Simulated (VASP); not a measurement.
**Run report: Au, workfunction calculation (part 1 of 2)**

System: Au (slab, 9 atoms in the cell).
Method: Kohn-Sham DFT of a periodic cell, LDA, VASP PAW LDA potentials, recommended, no spin polarisation (VASP 6.6.1).

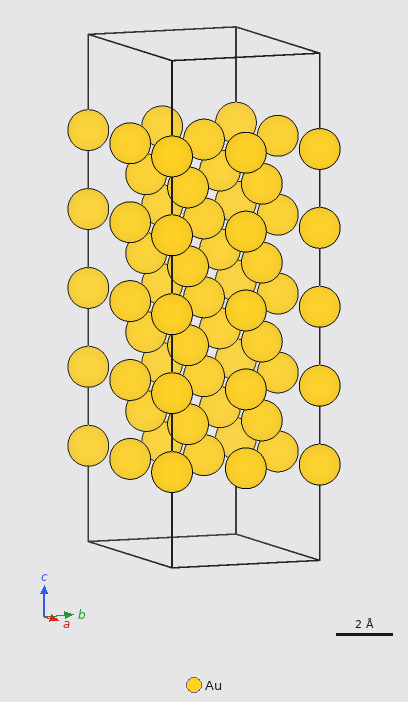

The structure as given in the input (spheres-only view of the 2 × 2 repeat of the cell, with the vacuum cut short, seen slightly off an axis).

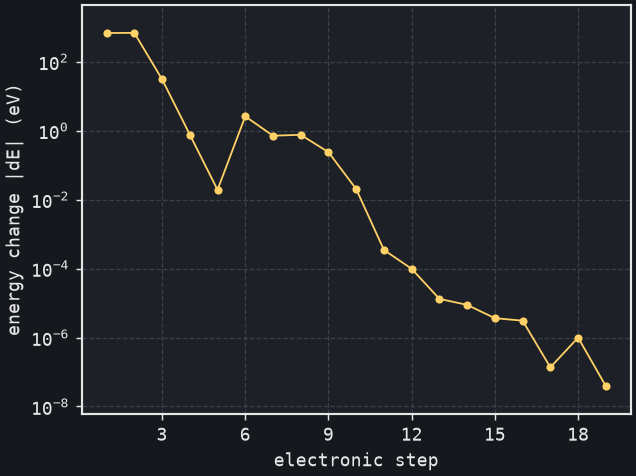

Convergence of the self-consistent field: energy change |dE| against the electronic step. It takes 19 electronic steps. The density is held fixed in the first few steps, and dE rises again when its update begins.

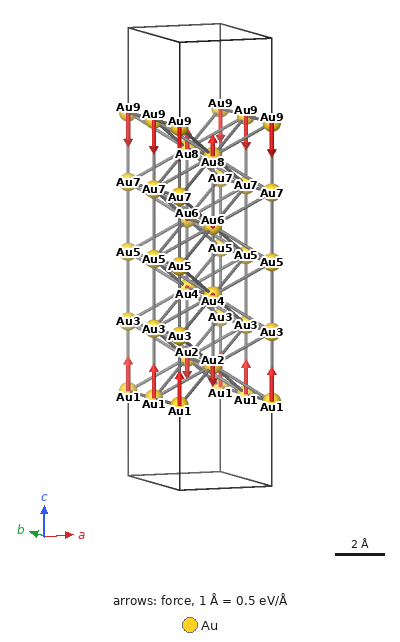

Forces on the atoms as red arrows (ball-and-stick view of the 1 × 2 repeat of the cell, with the vacuum cut short, seen slightly off an axis; atoms are numbered from 1 in the order of the input); the smallest are left out. The largest act on Au1, Au9 (0.73 eV/Å); Au2, Au8 (0.46 eV/Å). The geometry is not a stationary point of this energy.

The input and output of the run follow.

## INCAR
```
  ALGO = Fast
  EDIFF = 1E-7
  ENCUT = 520
  GGA = CA
  ISIF = 2
  ISMEAR = 0
  LASPH = T
  LCHARG = T
  LELF = T
  LREAL = F
  LVACPOTAV = T
  LVHAR = T
  LWAVE = F
  NELM = 80
  PREC = Accurate
  SIGMA = 0.1
```

## KPOINTS
```
k-points
0
Gamma
  12 8 1
```

## POSCAR
```
Au
1.0
    4.0780000000      0.0000000000      0.0000000000
    0.0000000000      2.8835814537      0.0000000000
    0.0000000000      0.0000000000     25.5343258147
Au
9
Direct
    0.0000000000      0.0000000000      0.2741407802
    0.5000000000      0.5000000000      0.3306055851
    0.0000000000      0.0000000000      0.3870703901
    0.5000000000      0.5000000000      0.4435351950
    0.0000000000      0.0000000000      0.5000000000
    0.5000000000      0.5000000000      0.5564648050
    0.0000000000      0.0000000000      0.6129296099
    0.5000000000      0.5000000000      0.6693944149
    0.0000000000      0.0000000000      0.7258592198
```

Launched with:
```bash
cat potpaw_LDA.64/Au/POTCAR > POTCAR
mpirun -np 1 vasp_std > vasp.out
```

## OSZICAR
```
N       E                     dE             d eps       ncg     rms          rms(c)
DAV:   1     0.677402490127E+03    0.67740E+03   -0.47209E+04  4130   0.149E+03
DAV:   2    -0.889070209176E+01   -0.68629E+03   -0.64515E+03  4726   0.316E+02
DAV:   3    -0.398432158345E+02   -0.30953E+02   -0.29786E+02  4695   0.604E+01
DAV:   4    -0.406127927418E+02   -0.76958E+00   -0.76514E+00  4936   0.950E+00
DAV:   5    -0.406319781809E+02   -0.19185E-01   -0.19169E-01  4743   0.153E+00    0.260E+01
RMM:   6    -0.380372967100E+02    0.25947E+01   -0.75727E+00  4334   0.121E+01    0.175E+01
RMM:   7    -0.387507087918E+02   -0.71341E+00   -0.32704E+00  4543   0.598E+00    0.736E+00
RMM:   8    -0.379921939348E+02    0.75851E+00   -0.20342E+00  4657   0.468E+00    0.414E+00
RMM:   9    -0.377547161489E+02    0.23748E+00   -0.20170E-01  4361   0.191E+00    0.917E-01
RMM:  10    -0.377345105774E+02    0.20206E-01   -0.23302E-02  4509   0.565E-01    0.316E-01
RMM:  11    -0.377341641367E+02    0.34644E-03   -0.35643E-03  4698   0.191E-01    0.136E-01
RMM:  12    -0.377342624579E+02   -0.98321E-04   -0.98278E-04  4634   0.119E-01    0.371E-02
RMM:  13    -0.377342492208E+02    0.13237E-04   -0.17299E-04  4780   0.447E-02    0.149E-02
RMM:  14    -0.377342580725E+02   -0.88516E-05   -0.36142E-05  4848   0.198E-02    0.708E-03
RMM:  15    -0.377342617128E+02   -0.36403E-05   -0.71183E-06  5007   0.912E-03    0.447E-03
RMM:  16    -0.377342647981E+02   -0.30852E-05   -0.25291E-06  4612   0.560E-03    0.265E-03
RMM:  17    -0.377342646616E+02    0.13649E-06   -0.47345E-07  3443   0.254E-03    0.126E-03
RMM:  18    -0.377342656578E+02   -0.99624E-06   -0.21732E-07  2933   0.130E-03    0.500E-04
RMM:  19    -0.377342656187E+02    0.39121E-07   -0.43100E-08  2509   0.737E-04
   1 F= -.37734266E+02 E0= -.37728143E+02  d E =-.122450E-01
```

## Parts of OUTCAR
```
EDIFF = 1E-7
   ENCUT = 520
   GGA = CA
   ISIF = 2
   ISMEAR = 0
   LASPH = T
   LREAL = F
   NELM = 80
   PREC = Accurate

 ion  position               nearest neighbor table
   1  0.000  0.000  0.274-   2 2.88   2 2.88   2 2.88   2 2.88   3 2.88
   2  0.500  0.500  0.331-   1 2.88   1 2.88   1 2.88   1 2.88   4 2.88   3 2.88   3 2.88   3 2.88
                             3 2.88
   3  0.000  0.000  0.387-   4 2.88   4 2.88   4 2.88   4 2.88   5 2.88   1 2.88   2 2.88   2 2.88
                             2 2.88   2 2.88
   4  0.500  0.500  0.444-   3 2.88   3 2.88   3 2.88   3 2.88   2 2.88   5 2.88   5 2.88   5 2.88
                             5 2.88   6 2.88
   5  0.000  0.000  0.500-   3 2.88   7 2.88   6 2.88   4 2.88   4 2.88   6 2.88   4 2.88   6 2.88
                             4 2.88   6 2.88
   6  0.500  0.500  0.556-   7 2.88   7 2.88   7 2.88   7 2.88   8 2.88   5 2.88   5 2.88   5 2.88
                             5 2.88   4 2.88
   7  0.000  0.000  0.613-   6 2.88   6 2.88   6 2.88   6 2.88   9 2.88   5 2.88   8 2.88   8 2.88
                             8 2.88   8 2.88
   8  0.500  0.500  0.669-   9 2.88   9 2.88   9 2.88   9 2.88   6 2.88   7 2.88   7 2.88   7 2.88
                             7 2.88
   9  0.000  0.000  0.726-   8 2.88   8 2.88   8 2.88   8 2.88   7 2.88

  LATTYP: Found a simple orthorhombic cell.
 ALAT       =     2.8835814537
 B/A-ratio  =     1.4142135624
 C/A-ratio  =     8.8550735343

  Lattice vectors:

 A1 = (   0.0000000000,  -2.8835814537,   0.0000000000)
 A2 = (   4.0780000000,   0.0000000000,   0.0000000000)
 A3 = (   0.0000000000,   0.0000000000,  25.5343258147)

Analysis of symmetry for initial positions (statically):
=====================================================================
 Subroutine PRICEL returns:
 Original cell was already a primitive cell.

 Routine SETGRP: Setting up the symmetry group for a
 simple orthorhombic supercell.

 Subroutine GETGRP returns: Found  8 space group operations
 (whereof  8 operations were pure point group operations)
 out of a pool of  8 trial point group operations.

The static configuration has the point symmetry D_2h.

Analysis of symmetry for dynamics (positions and initial velocities):
=====================================================================
 Subroutine PRICEL returns:
 Original cell was already a primitive cell.

 Routine SETGRP: Setting up the symmetry group for a
 simple orthorhombic supercell.

 Subroutine GETGRP returns: Found  8 space group operations
 (whereof  8 operations were pure point group operations)
 out of a pool of  8 trial point group operations.

The dynamic configuration has the point symmetry D_2h.

 Subroutine INISYM returns: Found  8 space group operations
 (whereof  8 operations are pure point group operations),
 and found     1 'primitive' translations

----------------------------------------------------------------------------------------

                                     Primitive cell

  volume of cell :     300.2644

  direct lattice vectors                    reciprocal lattice vectors
     4.078000000  0.000000000  0.000000000     0.245218244  0.000000000  0.000000000
     0.000000000  2.883581454  0.000000000     0.000000000  0.346790967  0.000000000
     0.000000000  0.000000000 25.534325815     0.000000000  0.000000000  0.039162969

  length of vectors
     4.078000000  2.883581454 25.534325815     0.245218244  0.346790967  0.039162969

  position of ions in fractional coordinates (direct lattice)
     0.000000000  0.000000000  0.274140780
     0.500000000  0.500000000  0.330605585
     0.000000000  0.000000000  0.387070390
     0.500000000  0.500000000  0.443535195
     0.000000000  0.000000000  0.500000000
     0.500000000  0.500000000  0.556464805
     0.000000000  0.000000000  0.612929610
     0.500000000  0.500000000  0.669394415
     0.000000000  0.000000000  0.725859220

  ion indices of the primitive-cell ions
   primitive index   ion index
                 1           1
                 2           2
                 3           3
                 4           4
                 5           5
                 6           6
                 7           7
                 8           8
                 9           9

----------------------------------------------------------------------------------------

 KPOINTS: k-points

Automatic generation of k-mesh.
 Grid dimensions read from file:
 generate k-points for:   12    8    1

 Generating k-lattice:

  Cartesian coordinates                     Fractional coordinates (reciprocal lattice)
     0.020434854  0.000000000  0.000000000     0.083333333  0.000000000  0.000000000
     0.000000000  0.043348871  0.000000000     0.000000000  0.125000000  0.000000000
     0.000000000  0.000000000  0.039162969     0.000000000  0.000000000  1.000000000

  Length of vectors
     0.020434854  0.043348871  0.039162969

  Shift w.r.t. Gamma in fractional coordinates (k-lattice)
     0.000000000  0.000000000  0.000000000

 Subroutine IBZKPT returns following result:
 ===========================================

 Found     35 irreducible k-points:

 Following reciprocal coordinates:
            Coordinates               Weight
  0.000000  0.000000  0.000000      1.000000
  0.083333  0.000000  0.000000      2.000000
  0.166667  0.000000  0.000000      2.000000
  0.250000  0.000000  0.000000      2.000000
  0.333333  0.000000  0.000000      2.000000
  0.416667  0.000000  0.000000      2.000000
  0.500000  0.000000  0.000000      1.000000
  0.000000  0.125000  0.000000      2.000000
  0.083333  0.125000  0.000000      4.000000
  0.166667  0.125000  0.000000      4.000000
  0.250000  0.125000  0.000000      4.000000
  0.333333  0.125000  0.000000      4.000000
  0.416667  0.125000  0.000000      4.000000
  0.500000  0.125000  0.000000      2.000000
  0.000000  0.250000  0.000000      2.000000
  0.083333  0.250000  0.000000      4.000000
  0.166667  0.250000  0.000000      4.000000
  0.250000  0.250000  0.000000      4.000000
  0.333333  0.250000  0.000000      4.000000
  0.416667  0.250000  0.000000      4.000000
  0.500000  0.250000  0.000000      2.000000
  0.000000  0.375000  0.000000      2.000000
  0.083333  0.375000  0.000000      4.000000
  0.166667  0.375000  0.000000      4.000000
 [... further k-points ...]
   k-points           NKPTS =     35   k-points in BZ     NKDIM =     35   number of bands    NBANDS=     59
   number of dos      NEDOS =    301   number of ions     NIONS =      9
   total plane-waves  NPLWV = 138240
   dimension x,y,z NGX =    30 NGY =   24 NGZ =  192
   dimension x,y,z NGXF=    60 NGYF=   48 NGZF=  384
   ions per type =               9
   NGX,Y,Z   is equivalent  to a cutoff of  12.23, 13.84, 12.50 a.u.
   NGXF,Y,Z  is equivalent  to a cutoff of  24.46, 27.67, 25.00 a.u.
 SYSTEM =  unknown system
   PREC   = accura    normal or accurate (medium, high low for compatibility)
   ISTART =      0    job   : 0-new  1-cont  2-samecut
   ICHARG =      2    charge: 1-file 2-atom 10-const
   ISPIN  =      1    spin polarized calculation?
   LNONCOLLINEAR =      F non collinear calculations
   LSORBIT =      F    spin-orbit coupling
   LASPH  =      T    aspherical Exc in radial PAW
   ENCUT  =  520.0 eV  38.22 Ry    6.18 a.u.   7.58  5.36 47.48*2*pi/ulx,y,z
   NELM   =     80;   NELMIN=  2; NELMDL= -5     # of ELM steps
   EDIFF  = 0.1E-06   stopping-criterion for ELM
   LREAL  =      F    real-space projection
   EDIFFG = 0.1E-05   stopping-criterion for IOM
   NSW    =      0    number of steps for IOM
   IBRION =     -1    ionic relax: 0-MD 1-quasi-New 2-CG
   NFREE  =      0    steps in history (QN), initial steepest desc. (CG)
   ISIF   =      2    stress and relaxation
   ISYM   =      2    0-nonsym 1-usesym 2-fastsym
   POTIM  = 0.5000    time-step for ionic-motion
   TEBEG  =    0.0;   TEEND  =   0.0 temperature during run
   PSTRESS=    0.0 pullay stress
   NELECT =      99.0000    total number of electrons
   NUPDOWN=      -1.0000    fix difference up-down
   EMIN   =  10.00;   EMAX   =-10.00  energy-range for DOS
   EFERMI =   0.00;   METHOD = LEGACY
   ISMEAR =     0;   SIGMA  =   0.10  broadening in eV -4-tet -1-fermi 0-gaus
   EFERMI_NEDOS =   21; number of points for ismear=-14 and -15
   IALGO  =     68    algorithm
   IMIX   =      4    mixing-type and parameters
     AMIX     =   0.40;   BMIX     =  1.00
     AMIX_MAG =   1.60;   BMIX_MAG =  1.00
  volume/ion in A,a.u.               =      33.36       225.14
  Fermi-wavevector in a.u.,A,eV,Ry     =   1.130972  2.137228 17.403188  1.279098
  Thomas-Fermi vector in A             =   2.267670
   LORBIT       =      0    0 simple, 1 ext, 2 COOP (PROOUT), +10 PAW based schemes
   GGA     = CA    functional components
   LHFCALC =     F    Hartree Fock is set to
   AEXX    =    0.0000 exact exchange contribution
   IVDW    =     0    specifies the selected vdW correction
   LEPSILON=     F    determine dielectric tensor
   LRPA    =     F    only Hartree local field effects (RPA)
 non-spin polarized calculation
 RMM-DIIS sequential band-by-band and
 Gauss-broadening in eV      SIGMA  =   0.10
  energy-cutoff  :      520.00
  volume of cell :      300.26
 maximum number of plane-waves:      8139
   NGX = 15   NGY = 11   NGZ = 95

 number of electron      98.9999991 magnetization

 Free energy of the ion-electron system (eV)
  ---------------------------------------------------
  ext. energy  EPLUGINS =         0.00000000
  ---------------------------------------------------
  free energy    TOTEN  =       -37.73426562 eV

  energy without entropy =      -37.72202057  energy(sigma->0) =      -37.72814309

 E-fermi :   2.0641     XC(G=0):  -7.3669     alpha+bet : -7.1754

 val. band max:        2.0180273937   @ k =   0.1667   0.2500   0.0000
 cond. band min:       2.0933374244   @ k =   0.1667   0.0000   0.0000
 fundamental gap:      0.0753100306
 Fermi energy:         2.0641224601
```

Cost: the VASP run behind this needed 14 min on one MPI rank of AMD EPYC 7R13 (Zen 3). The host was shared with other jobs.
